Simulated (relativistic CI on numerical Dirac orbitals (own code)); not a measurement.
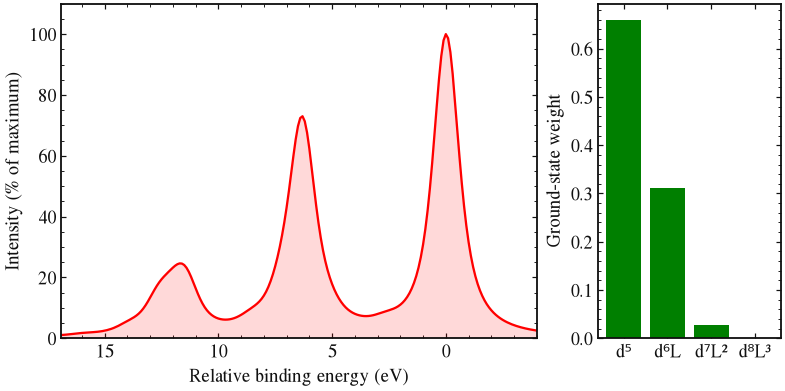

1s photoemission of nominal Fe³⁺ (d⁵) with Δ = 2.1, U_dd = 5, U_pd = 8.6, 10Dq = 0.2 (ligand 1.2), V(eg) = 2.25, V(t2g) = −1.13 eV, final-state hopping scaled by 1. Charge-transfer multiplet model of a cubic metal–ligand cluster, up to 3 ligand holes (L), atomic integrals computed for Dirac–Coulomb–Breit ions and scaled by 0.8, 300 K, Voigt broadening (Lorentzian 1.1 eV, Gaussian 0.6 eV). Energies are counted from the highest peak in the lower part of the range.

Question: What does the figure show?

Answer: The main maxima lie at 0.0 eV (100), 6.3 eV (73) and 11.7 eV (25), heights in % of the largest. The ground state is 66 % d⁵, 31 % d⁶L and 3 % d⁷L², with 5.37 d electrons and S = 2.50.
